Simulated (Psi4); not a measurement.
**Single-point calculation of SiAsNH$_{6}$**

System: SiAsNH$_{6}$.
Method: HF/aug-cc-pVDZ, RHF (Psi4 1.11).

The geometry comes from this level: PBE0-D4/def2-TZVP.

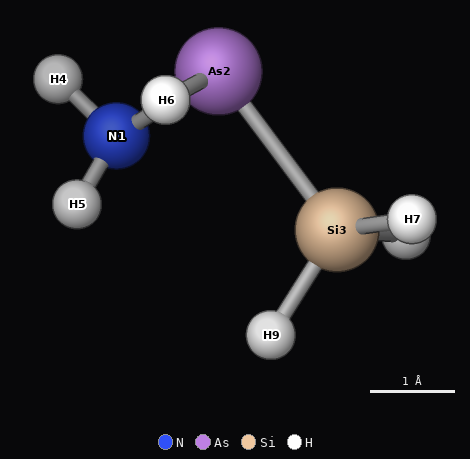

Figure 1. The structure (ball-and-stick view, seen at a tilt; atoms are numbered from 1 in the order of the input).

**Input (calc.inp)**
```
memory 1600 mb

molecule {
  0 1
  N     -1.101100     0.719000    -1.145600
  As     0.735100     0.438100    -0.988900
  Si     0.557300    -1.064700     0.828600
  H     -1.303700     1.291400    -1.954300
  H     -1.525300     1.144300    -0.332300
  H      1.144100     1.592600    -0.059800
  H      1.889500    -1.194000     1.477900
  H      0.123900    -2.393300     0.326700
  H     -0.431200    -0.579700     1.830600
  symmetry c1
}

set {
  reference rhf
  puream true
  scf_type pk
}

e_tot, wfn = energy("hf/aug-cc-pVDZ", return_wfn=True)
```

Launch command:
```bash
psi4 -n 1 calc.inp calc.out
```

**The program's output**
```
Psi4 1.11 release

   => Loading Basis Set <=

    Name: AUG-CC-PVDZ
    Role: ORBITAL
    Keyword: BASIS

         ---------------------------------------------------------
                                   SCF
                              RHF Reference
                        1 Threads,   1525 MiB Core
         ---------------------------------------------------------

  ==> Geometry <==

    Molecular point group: c1
    Full point group: C1

    Geometry (in Angstrom), charge = 0, multiplicity = 1:

       Center              X                  Y                   Z               Mass
    ------------   -----------------  -----------------  -----------------  -----------------
         N           -1.549613780894     0.613553109636    -0.611626051304    14.003074004430
         AS           0.286586219106     0.332653109636    -0.454926051304    74.921594570000
         SI           0.108786219106    -1.170146890364     1.362573948696    27.976926534650
         H           -1.752213780894     1.185953109636    -1.420326051304     1.007825032230
         H           -1.973813780894     1.038853109636     0.201673948696     1.007825032230
         H            0.695586219106     1.487153109636     0.474173948696     1.007825032230
         H            1.440986219106    -1.299446890364     2.011873948696     1.007825032230
         H           -0.324613780894    -2.498746890364     0.860673948696     1.007825032230
         H           -0.879713780894    -0.685146890364     2.364573948696     1.007825032230

  Running in c1 symmetry.

  Rotational constants: A =      0.31340  B =      0.11004  C =      0.08634 [cm^-1]
  Rotational constants: A =   9395.39941  B =   3299.04820  C =   2588.33754 [MHz]
  Nuclear repulsion =  263.492757109269348

  Charge       = 0
  Multiplicity = 1
  Electrons    = 60
  Nalpha       = 30
  Nbeta        = 30

  ==> Algorithm <==

  SCF Algorithm Type is PK.
  DIIS enabled.
  MOM disabled.
  Fractional occupation disabled.
  Guess Type is SAD.
  Energy threshold   = 1.00e-06
  Density threshold  = 1.00e-06
  Integral threshold = 1.00e-12

  ==> Primary Basis <==

  Basis Set: AUG-CC-PVDZ
    Blend: AUG-CC-PVDZ
    Number of shells: 64
    Number of basis functions: 140
    Number of Cartesian functions: 147
    Spherical Harmonics?: true
    Max angular momentum: 2

  ==> Integral Setup <==

  Using in-core PK algorithm.
   Calculation information:
      Number of atoms:                   9
      Number of AO shells:              64
      Number of primitives:            213
      Number of atomic orbitals:       147
      Number of basis functions:       140

      Integral cutoff                 1.00e-12
      Number of threads:                 1

  Performing in-core PK
  Using 97426770 doubles for integral storage.
  We computed 2145201 shell quartets total.
  Whereas there are 2164240 unique shell quartets.

  ==> DiskJK: Disk-Based J/K Matrices <==

    J tasked:                  Yes
    K tasked:                  Yes
    wK tasked:                  No
    Memory [MiB]:             1144
    Schwarz Cutoff:          1E-12

  Minimum eigenvalue in the overlap matrix is 2.8014894878E-04.
  Reciprocal condition number of the overlap matrix is 2.7356301729E-05.
    Using symmetric orthogonalization.

  ==> Pre-Iterations <==

  SCF Guess: Superposition of Atomic Densities via on-the-fly atomic UHF (no occupation information).

   -------------------------
    Irrep   Nso     Nmo
   -------------------------
     A        140     140
   -------------------------
    Total     140     140
   -------------------------

  ==> Iterations <==

                        Total Energy        Delta E     RMS |[F,P]|

   @RHF iter SAD: -2576.76950245063790   -2.57677e+03   0.00000e+00
   @RHF iter   1: -2580.52444127008130   -3.75494e+00   7.85193e-03 DIIS/ADIIS
   @RHF iter   2: -2580.96917716363032   -4.44736e-01   3.09222e-03 DIIS/ADIIS
   @RHF iter   3: -2581.04423544495739   -7.50583e-02   4.01450e-04 DIIS/ADIIS
   @RHF iter   4: -2581.04685569237836   -2.62025e-03   1.76771e-04 DIIS/ADIIS
   @RHF iter   5: -2581.04739003432769   -5.34342e-04   4.78377e-05 DIIS
   @RHF iter   6: -2581.04745675403774   -6.67197e-05   1.24155e-05 DIIS
   @RHF iter   7: -2581.04746296406438   -6.21003e-06   2.90900e-06 DIIS
   @RHF iter   8: -2581.04746329953923   -3.35475e-07   6.65044e-07 DIIS
  Energy and wave function converged.

  ==> Post-Iterations <==

    Orbital Energies [Eh]
    ---------------------

    Doubly Occupied:

       1A   -432.630519     2A    -68.790198     3A    -56.348740
       4A    -50.195226     5A    -50.194974     6A    -50.194608
       7A    -15.565559     8A     -8.047058     9A     -6.138085
      10A     -5.902206    11A     -5.900345    12A     -5.897398
      13A     -4.244028    14A     -4.243830    15A     -4.243723
      16A     -2.130280    17A     -2.128968    18A     -2.124887
      19A     -2.122722    20A     -2.120838    21A     -1.144665
      22A     -0.812785    23A     -0.697166    24A     -0.655403
      25A     -0.557920    26A     -0.491636    27A     -0.482818
      28A     -0.448831    29A     -0.397518    30A     -0.351031

    Virtual:

      31A      0.034917    32A      0.042628    33A      0.051634
      34A      0.060697    35A      0.069267    36A      0.077403
      37A      0.082163    38A      0.085820    39A      0.093390
      40A      0.100462    41A      0.110322    42A      0.117476
      43A      0.148078    44A      0.164658    45A      0.167053
      46A      0.185036    47A      0.192947    48A      0.197378
      49A      0.205770    50A      0.212205    51A      0.224889
      52A      0.231360    53A      0.254504    54A      0.264327
      55A      0.280160    56A      0.307128    57A      0.319437
      58A      0.334073    59A      0.340607    60A      0.362542
      61A      0.377512    62A      0.383537    63A      0.403148
      64A      0.413920    65A      0.425053    66A      0.438277
      67A      0.458973    68A      0.463966    69A      0.484497
      70A      0.496283    71A      0.504826    72A      0.514762
      73A      0.528408    74A      0.531982    75A      0.543192
      76A      0.555985    77A      0.573450    78A      0.577410
      79A      0.590473    80A      0.599967    81A      0.624581
      82A      0.642591    83A      0.649484    84A      0.678651
      85A      0.705703    86A      0.710239    87A      0.720396
      88A      0.758021    89A      0.774584    90A      0.811217
      91A      0.828171    92A      0.842609    93A      0.849748
      94A      0.873574    95A      0.887061    96A      0.909135
      97A      0.961015    98A      0.990904    99A      1.005172
     100A      1.015636   101A      1.039415   102A      1.118446
     103A      1.140541   104A      1.147590   105A      1.165630
     106A      1.213703   107A      1.257521   108A      1.292725
     109A      1.300138   110A      1.329753   111A      1.414361
     112A      1.443289   113A      1.466735   114A      1.520113
     115A      1.803748   116A      1.903004   117A      1.916061
     118A      1.930595   119A      1.952272   120A      1.956965
     121A      1.975332   122A      2.034367   123A      2.113178
     124A      2.117297   125A      2.137231   126A      2.167829
     127A      2.176056   128A      2.197898   129A      2.249001
     130A      2.334818   131A      2.351014   132A      2.363804
     133A      2.406810   134A      2.439952   135A      2.526330
     136A      2.769099   137A      2.775929   138A      2.892344
     139A      3.300096   140A      3.571846

    Final Occupation by Irrep:
              A
    DOCC [    30 ]
    NA   [    30 ]
    NB   [    30 ]

  @RHF Final Energy: -2581.04746329953923

   => Energetics <=

    Nuclear Repulsion Energy =            263.4927571092693483
    One-Electron Energy =               -4118.6730081922542013
    Two-Electron Energy =                1274.1327877834451101
    Total Energy =                      -2581.0474632995396860

Computation Completed

Properties will be evaluated at   0.000000,   0.000000,   0.000000 [a0]

Properties computed using the SCF density matrix

 Multipole Moments:

 ------------------------------------------------------------------------------------
     Multipole            Electronic (a.u.)      Nuclear  (a.u.)        Total (a.u.)
 ------------------------------------------------------------------------------------

 L = 1.  Multiply by 2.5417464519 to convert [e a0] to [Debye]
 Dipole X            :          4.9064702           -5.0280450           -0.1215749
 Dipole Y            :          4.0203752           -3.5546002            0.4657750
 Dipole Z            :         -7.8720604            8.0780820            0.2060217
 Magnitude           :                                                    0.5236141

 ------------------------------------------------------------------------------------

	total time  =         25 seconds =       0.42 minutes

    Psi4 run time: 0:00:24.73
```

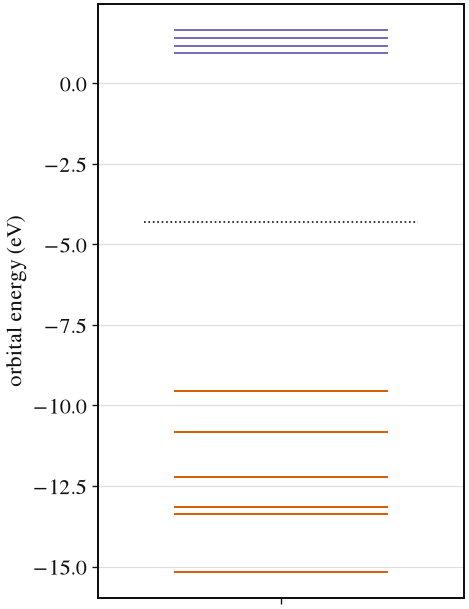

Figure 2. Orbital energies near the frontier; the dotted line parts filled from empty levels, and levels within 0.02 eV of each other stand side by side. Highest filled −9.55 eV, lowest empty 0.95 eV, 10.50 eV apart.

**Results in brief**

```json
{"quantity": "outcome", "value": "converged"}
{"quantity": "total energy", "value": "−2581.047463 hartree"}
{"quantity": "basis functions", "value": "140"}
{"quantity": "HOMO", "value": "−9.55 eV"}
{"quantity": "LUMO", "value": "0.95 eV"}
{"quantity": "dipole moment", "value": "1.33 D"}
{"quantity": "hardware", "value": "1 thread of Intel Xeon (Sapphire Rapids), 16 GiB of memory available, shared host"}
{"quantity": "wall time", "value": "26 s"}
{"quantity": "peak memory", "value": "1.1 GiB"}
```
